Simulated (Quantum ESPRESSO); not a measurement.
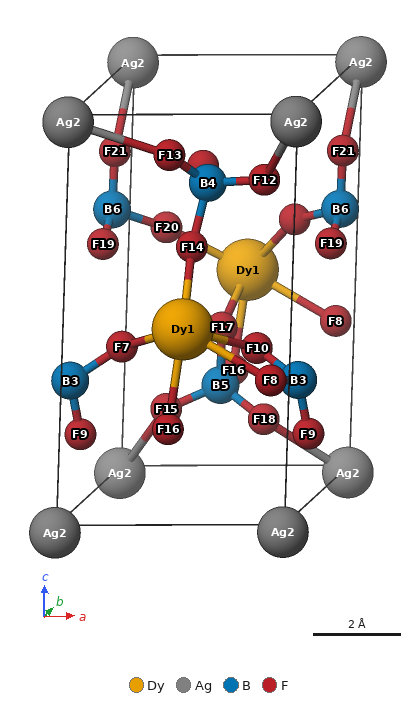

The structure as given in the input (ball-and-stick view of the cell of the calculation, seen slightly off an axis; atoms are numbered from 1 in the order of the input). An atom can appear more than once, as a periodic image.

# Relaxation of cell and atoms, with input and output: DyAgB₄F₁₆

DyAgB₄F₁₆ (22 atoms in the cell), computed with Kohn-Sham DFT of a periodic cell, PBE, SSSP 1.3 efficiency PBE (Quantum ESPRESSO 7.5).

The structure was built on a prototype by a generator; it need not be a known phase. The run did not end well.

**Input**
```
&CONTROL
  calculation = 'vc-relax'
  prefix = 'pwscf'
  outdir = './tmp'
  pseudo_dir = './pseudo'
  tprnfor = .true.
  tstress = .true.
  disk_io = 'low'
  nstep = 40
  forc_conv_thr = 0.0004
  etot_conv_thr = 1d-05
/
&SYSTEM
  ibrav = 0
  nat = 22
  ntyp = 4
  ecutwfc = 60
  ecutrho = 440
  nbnd = 105
  occupations = 'smearing'
  smearing = 'fd'
  degauss = 0.00367493
  nspin = 2
  starting_magnetization(1) = 0.25
  starting_magnetization(2) = 0
  starting_magnetization(3) = 0
  starting_magnetization(4) = 0
/
&ELECTRONS
  conv_thr = 4.4d-09
  electron_maxstep = 120
  mixing_beta = 0.3
/
&IONS
  ion_dynamics = 'bfgs'
/
&CELL
  cell_dynamics = 'bfgs'
  press = 0
  press_conv_thr = 0.3
/
ATOMIC_SPECIES
Dy   162.5000 Dy.paw.z_20.atompaw.wentzcovitch.v1.2.upf
Ag   107.8682 Ag_ONCV_PBE-1.0.oncvpsp.upf
B     10.8100 b_pbe_v1.4.uspp.F.UPF
F     18.9984 f_pbe_v1.4.uspp.F.UPF
CELL_PARAMETERS angstrom
   5.4053200000   -0.1199700000   -0.0286200000
   0.1567400000    6.8827600000    0.1251000000
   0.5317400000    1.2126100000    9.4222500000
ATOMIC_POSITIONS crystal
Dy     0.5187600000    0.0260100000    0.4727000000
Ag     0.0033400000    0.9654500000    0.9868000000
B      0.9803600000    0.2131600000    0.3214600000
B      0.5521700000    0.2284900000    0.8001600000
B      0.4739800000    0.8138700000    0.2227800000
B      0.9948800000    0.7387300000    0.6619800000
F      0.1956900000    0.2387100000    0.4001200000
F      0.9176200000    0.0059900000    0.3503600000
F      0.0149500000    0.2784400000    0.1811900000
F      0.7703600000    0.3001400000    0.3869400000
F      0.4782400000    0.4125200000    0.8151300000
F      0.8077200000    0.1983600000    0.8115300000
F      0.4211700000    0.0788200000    0.8895700000
F      0.4997600000    0.1963700000    0.6489400000
F      0.2556400000    0.7554900000    0.1735700000
F      0.4675300000    0.0260900000    0.2295100000
F      0.4929000000    0.7380100000    0.3738700000
F      0.6814100000    0.7673600000    0.1459000000
F      0.0049500000    0.5737200000    0.6017200000
F      0.1979700000    0.8753200000    0.5983500000
F      0.0042100000    0.7193100000    0.8067300000
F      0.7663800000    0.8496400000    0.6206700000
K_POINTS automatic
4 3 2 0 0 0
```

Machine: 4 threads of Arm Neoverse V1, 24 GiB of memory available, shared host.

Run as:
```bash
OMP_NUM_THREADS=1 mpirun -n 4 pw.x -in pw.in > pw.out
```

**Log**
```
This program is part of the open-source Quantum ESPRESSO suite
     for quantum simulation of materials; please cite
         "P. Giannozzi et al., J. Phys.:Condens. Matter 21 395502 (2009);
         "P. Giannozzi et al., J. Phys.:Condens. Matter 29 465901 (2017);
         "P. Giannozzi et al., J. Chem. Phys. 152 154105 (2020);
          URL
     in publications or presentations arising from this work. More details at

     file Dy.paw.z_20.atompaw.wentzcovitch.v1.2.upf: wavefunction(s)  6S 0P 5D 0D 4F 0F renormalized

     Subspace diagonalization in iterative solution of the eigenvalue problem:
     a serial algorithm will be used

     --------------------
     sticks:   dense  smooth     PW     G-vecs:    dense   smooth      PW
     Min        1166     633    177                92016    37056    5383
     Max        1167     634    178                92017    37060    5385
     Sum        4665    2535    711               368065   148235   21535

     Using Slab Decomposition

     bravais-lattice index     =            0
     lattice parameter (alat)  =      10.2172  a.u.
     unit-cell volume          =    2361.8455 (a.u.)^3
     number of atoms/cell      =           22
     number of atomic types    =            4
     number of electrons       =       163.00
     number of Kohn-Sham states=          105
     kinetic-energy cutoff     =      60.0000  Ry
     charge density cutoff     =     440.0000  Ry
     scf convergence threshold =      4.4E-09
     mixing beta               =       0.3000
     number of iterations used =            8  plain     mixing
     energy convergence thresh.=      1.0E-05
     force convergence thresh. =      4.0E-04
     press convergence thresh. =      3.0E-01
     Exchange-correlation=  SLA  PW   PBX  PBC
                           (   1   4   3   4   0   0   0)
     nstep                     =           40

     celldm(1)=  10.217233  celldm(2)=   0.000000  celldm(3)=   0.000000
     celldm(4)=   0.000000  celldm(5)=   0.000000  celldm(6)=   0.000000

     crystal axes: (cart. coord. in units of alat)
               a(1) = (   0.999740  -0.022189  -0.005293 )
               a(2) = (   0.028990   1.272999   0.023138 )
               a(3) = (   0.098348   0.224278   1.742690 )

     reciprocal axes: (cart. coord. in units 2 pi/alat)
               b(1) = (  0.999493 -0.021787 -0.053602 )
               b(2) = (  0.016926  0.787019 -0.102242 )
               b(3) = (  0.002811 -0.010515  0.575020 )

     PseudoPot. # 1 for Dy read from file:
     Dy.paw.z_20.atompaw.wentzcovitch.v1.2.upf
     Pseudo is Projector augmented-wave + core cor, Zval = 20.0
     Generated using ATOMPAW code
     Shape of augmentation charge: BESSEL
     Using radial grid of 1112 points,  8 beta functions with:
                l(1) =   0
                l(2) =   0
                l(3) =   1
                l(4) =   1
                l(5) =   2
                l(6) =   2
                l(7) =   3
                l(8) =   3
     Q(r) pseudized with 0 coefficients

     PseudoPot. # 2 for Ag read from file:
     Ag_ONCV_PBE-1.0.oncvpsp.upf
     Pseudo is Norm-conserving, Zval = 19.0
     Generated using ONCVPSP code by D. R. Hamann
     Using radial grid of 1398 points,  6 beta functions with:
                l(1) =   0
                l(2) =   0
                l(3) =   1
                l(4) =   1
                l(5) =   2
                l(6) =   2

     PseudoPot. # 3 for B  read from file:
     b_pbe_v1.4.uspp.F.UPF
     Pseudo is Ultrasoft + core correction, Zval =  3.0
     Generated by new atomic code, or converted to UPF format
     Using radial grid of  781 points,  4 beta functions with:
                l(1) =   0
                l(2) =   0
                l(3) =   1
                l(4) =   1
     Q(r) pseudized with  8 coefficients,  rinner =    1.100   1.100   1.100

     PseudoPot. # 4 for F  read from file:
     f_pbe_v1.4.uspp.F.UPF
     Pseudo is Ultrasoft, Zval =  7.0
     Generated by new atomic code, or converted to UPF format
     Using radial grid of  799 points,  4 beta functions with:
                l(1) =   0
                l(2) =   0
                l(3) =   1
                l(4) =   1
     Q(r) pseudized with  8 coefficients,  rinner =    0.950   0.950   0.950

     atomic species   valence    mass     pseudopotential
     Dy               20.00   162.50000     Dy( 1.00)
     Ag               19.00   107.86820     Ag( 1.00)
     B                 3.00    10.81000     B ( 1.00)
     F                 7.00    18.99840     F ( 1.00)

     Starting magnetic structure
     atomic species   magnetization
     Dy              0.250
     Ag              0.000
     B               0.000
     F               0.000

     No symmetry found

   Cartesian axes

     site n.     atom                  positions (alat units)
         1        Dy     tau(   1) = (   0.5658681   0.1276162   0.8216255  )
         2        Ag     tau(   2) = (   0.1283770   1.4502607   1.7420074  )
         3        B      tau(   3) = (   1.0178993   0.3216957   0.5599478  )
         4        B      tau(   4) = (   0.6373442   0.4580738   1.3967949  )
         5        B      tau(   5) = (   0.5193605   1.0755035   0.4045587  )
         6        B      tau(   6) = (   1.0811411   1.0667950   1.1654524  )
         7        F      tau(   7) = (   0.2419102   0.3892736   0.7017726  )
         8        F      tau(   8) = (   0.9520120   0.0658422   0.6058502  )
         9        F      tau(   9) = (   0.0408377   0.3947592   0.3221214  )
        10        F      tau(  10) = (   0.8169153   0.4517666   0.6771833  )
        11        F      tau(  11) = (   0.5702407   0.6973418   1.4275324  )
        12        F      tau(  12) = (   0.8930725   0.4165980   1.4145594  )
        13        F      tau(  13) = (   0.5108327   0.2905035   1.5498392  )
        14        F      tau(  14) = (   0.5691445   0.3844327   1.1327995  )
        15        F      tau(  15) = (   0.2945452   0.9949938   0.3186059  )
        16        F      tau(  16) = (   0.4907365   0.0743126   0.3980937  )
        17        F      tau(  17) = (   0.5509358   1.0124001   0.6660064  )
        18        F      tau(  18) = (   0.7178273   0.9944511   0.2684066  )
        19        F      tau(  19) = (   0.0807586   0.8651879   1.0618600  )
        20        F      tau(  20) = (   0.2821403   1.2440858   1.0619438  )
        21        F      tau(  21) = (   0.1044017   1.0965196   1.4225015  )
        22        F      tau(  22) = (   0.8518530   1.2037886   1.0972376  )

     number of k points=    14  Fermi-Dirac smearing, width (Ry)=  0.0037
                       cart. coord. in units 2pi/alat
        k(    1) = (   0.0000000   0.0000000   0.0000000), wk =   0.0416667
        k(    2) = (  -0.0014056   0.0052577  -0.2875101), wk =   0.0416667
        k(    3) = (   0.0056421   0.2623397  -0.0340806), wk =   0.0833333
        k(    4) = (   0.0042365   0.2675975  -0.3215907), wk =   0.0833333
        k(    5) = (   0.2498732  -0.0054468  -0.0134005), wk =   0.0833333
        k(    6) = (   0.2484676  -0.0001890  -0.3009106), wk =   0.0833333
        k(    7) = (   0.2555154   0.2568930  -0.0474811), wk =   0.0833333
        k(    8) = (   0.2541097   0.2621507  -0.3349912), wk =   0.0833333
        k(    9) = (   0.2442311  -0.2677865   0.0206801), wk =   0.0833333
        k(   10) = (   0.2428255  -0.2625287  -0.2668300), wk =   0.0833333
        k(   11) = (  -0.4997465   0.0108935   0.0268010), wk =   0.0416667
        k(   12) = (  -0.5011521   0.0161513  -0.2607091), wk =   0.0416667
        k(   13) = (  -0.4941043   0.2732333  -0.0072796), wk =   0.0833333
        k(   14) = (  -0.4955099   0.2784910  -0.2947897), wk =   0.0833333

     Dense  grid:   368065 G-vectors     FFT dimensions: (  72,  90, 125)

     Smooth grid:   148235 G-vectors     FFT dimensions: (  54,  72,  90)

     Generating pointlists ...
     new r_m :   0.1664 (alat units)  1.7005 (a.u.) for type    1
     new r_m :   0.1846 (alat units)  1.8861 (a.u.) for type    2
     new r_m :   0.1027 (alat units)  1.0489 (a.u.) for type    3
     new r_m :   0.1027 (alat units)  1.0489 (a.u.) for type    4

     Initial potential from superposition of free atoms

     starting charge     162.9948, renormalised to     163.0000
     Starting wfcs are  122 randomized atomic wfcs
     Checking if some PAW data can be deallocated...

     Self-consistent Calculation

     iteration #  1     ecut=    60.00 Ry     beta= 0.30
     Davidson diagonalization with overlap
     ethr =  1.00E-02,  avg # of iterations =  5.7

     total energy              =   -1869.84598214 Ry
     estimated scf accuracy    <       1.99575382 Ry

     total magnetization       =     5.00 Bohr mag/cell
     absolute magnetization    =     5.09 Bohr mag/cell

     iteration #  2     ecut=    60.00 Ry     beta= 0.30
     Davidson diagonalization with overlap
     ethr =  1.22E-03,  avg # of iterations =  2.0

     total energy              =   -1869.53024789 Ry
     estimated scf accuracy    <       1.80520877 Ry

     total magnetization       =     3.83 Bohr mag/cell
     absolute magnetization    =     3.91 Bohr mag/cell

     iteration #  3     ecut=    60.00 Ry     beta= 0.30
     Davidson diagonalization with overlap
     ethr =  1.11E-03,  avg # of iterations =  2.1

     total energy              =   -1869.64324320 Ry
     estimated scf accuracy    <       6.11462869 Ry

     total magnetization       =     6.99 Bohr mag/cell
     absolute magnetization    =     7.05 Bohr mag/cell

     iteration #  4     ecut=    60.00 Ry     beta= 0.30
     Davidson diagonalization with overlap
     ethr =  1.11E-03,  avg # of iterations =  1.0

     total energy              =   -1870.13149075 Ry
     estimated scf accuracy    <       0.20879741 Ry

     total magnetization       =     5.00 Bohr mag/cell
     absolute magnetization    =     5.03 Bohr mag/cell

     iteration #  5     ecut=    60.00 Ry     beta= 0.30
     Davidson diagonalization with overlap
     c_bands:  1 eigenvalues not converged
     ethr =  1.28E-04,  avg # of iterations =  6.2

     total energy              =   -1870.13669742 Ry
     estimated scf accuracy    <       0.11414136 Ry

     total magnetization       =     5.00 Bohr mag/cell
     absolute magnetization    =     5.03 Bohr mag/cell

     iteration #  6     ecut=    60.00 Ry     beta= 0.30
     Davidson diagonalization with overlap
     ethr =  7.00E-05,  avg # of iterations =  2.8

     total energy              =   -1870.15378586 Ry
     estimated scf accuracy    <       0.07621671 Ry

     total magnetization       =     5.00 Bohr mag/cell
     absolute magnetization    =     5.02 Bohr mag/cell

     iteration #  7     ecut=    60.00 Ry     beta= 0.30
     Davidson diagonalization with overlap
     ethr =  4.68E-05,  avg # of iterations =  4.2

     total energy              =   -1870.16074757 Ry
     estimated scf accuracy    <       0.03590855 Ry

     total magnetization       =     5.00 Bohr mag/cell
     absolute magnetization    =     5.01 Bohr mag/cell

     iteration #  8     ecut=    60.00 Ry     beta= 0.30
     Davidson diagonalization with overlap
     ethr =  2.20E-05,  avg # of iterations =  3.5

     total energy              =   -1870.16064072 Ry
     estimated scf accuracy    <       0.02407213 Ry

     total magnetization       =     5.00 Bohr mag/cell
     absolute magnetization    =     5.01 Bohr mag/cell

     iteration #  9     ecut=    60.00 Ry     beta= 0.30
     Davidson diagonalization with overlap
     ethr =  1.48E-05,  avg # of iterations =  2.7

     total energy              =   -1870.16151316 Ry
     estimated scf accuracy    <       0.01551300 Ry

     total magnetization       =     5.00 Bohr mag/cell
     absolute magnetization    =     5.00 Bohr mag/cell

     iteration # 10     ecut=    60.00 Ry     beta= 0.30
     Davidson diagonalization with overlap
     ethr =  9.52E-06,  avg # of iterations =  2.6

     total energy              =   -1870.16115064 Ry
     estimated scf accuracy    <       0.01099106 Ry

     total magnetization       =     5.00 Bohr mag/cell
     absolute magnetization    =     5.00 Bohr mag/cell

[... 101 further cycles ...]
     iteration #  6     ecut=    60.00 Ry     beta= 0.30
     Davidson diagonalization with overlap
     ethr =  1.78E-04,  avg # of iterations =  1.4

     total energy              =   -1870.23749503 Ry
     estimated scf accuracy    <       0.22926359 Ry

     total magnetization       =     5.00 Bohr mag/cell
     absolute magnetization    =     5.01 Bohr mag/cell

     iteration #  7     ecut=    60.00 Ry     beta= 0.30
     Davidson diagonalization with overlap
     ethr =  1.41E-04,  avg # of iterations =  1.0

     total energy              =   -1870.21607856 Ry
     estimated scf accuracy    <       0.17901648 Ry

     total magnetization       =     5.00 Bohr mag/cell
     absolute magnetization    =     5.01 Bohr mag/cell

     iteration #  8     ecut=    60.00 Ry     beta= 0.30
     Davidson diagonalization with overlap
     ethr =  1.10E-04,  avg # of iterations =  1.2

     total energy              =   -1870.20250858 Ry
     estimated scf accuracy    <       0.12199552 Ry

     total magnetization       =     5.00 Bohr mag/cell
     absolute magnetization    =     5.01 Bohr mag/cell

     iteration #  9     ecut=    60.00 Ry     beta= 0.30
     Davidson diagonalization with overlap
     ethr =  7.48E-05,  avg # of iterations =  1.9

     total energy              =   -1870.19427786 Ry
     estimated scf accuracy    <       0.08732556 Ry

     total magnetization       =     5.00 Bohr mag/cell
     absolute magnetization    =     5.01 Bohr mag/cell

     iteration # 10     ecut=    60.00 Ry     beta= 0.30
     Davidson diagonalization with overlap
     ethr =  5.36E-05,  avg # of iterations =  2.1

     total energy              =   -1870.15023630 Ry
     estimated scf accuracy    <       0.06745195 Ry

     total magnetization       =     5.00 Bohr mag/cell
     absolute magnetization    =     5.01 Bohr mag/cell

     iteration # 11     ecut=    60.00 Ry     beta= 0.30
     Davidson diagonalization with overlap
     ethr =  4.14E-05,  avg # of iterations = 10.4

     total energy              =   -1870.16090649 Ry
     estimated scf accuracy    <       0.09445332 Ry

     total magnetization       =     4.72 Bohr mag/cell
     absolute magnetization    =     4.73 Bohr mag/cell

     iteration # 12     ecut=    60.00 Ry     beta= 0.30
     Davidson diagonalization with overlap
     ethr =  4.14E-05,  avg # of iterations =  1.0

     total energy              =   -1870.16611157 Ry
     estimated scf accuracy    <       0.00099235 Ry

     total magnetization       =     5.00 Bohr mag/cell
     absolute magnetization    =     5.00 Bohr mag/cell

     iteration # 13     ecut=    60.00 Ry     beta= 0.30
     Davidson diagonalization with overlap
     ethr =  6.09E-07,  avg # of iterations =  7.8

     total energy              =   -1870.16607879 Ry
     estimated scf accuracy    <       0.00027104 Ry

     total magnetization       =     4.99 Bohr mag/cell
     absolute magnetization    =     4.99 Bohr mag/cell

     iteration # 14     ecut=    60.00 Ry     beta= 0.30
     Davidson diagonalization with overlap
     ethr =  1.66E-07,  avg # of iterations =  2.0

     total energy              =   -1870.16611651 Ry
     estimated scf accuracy    <       0.00018959 Ry

     total magnetization       =     4.96 Bohr mag/cell
     absolute magnetization    =     4.97 Bohr mag/cell

     iteration # 15     ecut=    60.00 Ry     beta= 0.30
     Davidson diagonalization with overlap
```

**What the run reported**

- outcome: stopped at the time limit
- space group (tolerance 0.01 Å): P1 (1)
- wall time: 1.5 h
- peak memory: 0.24 GiB

**What went wrong**

The run was cut off by its time limit, so the output is incomplete.
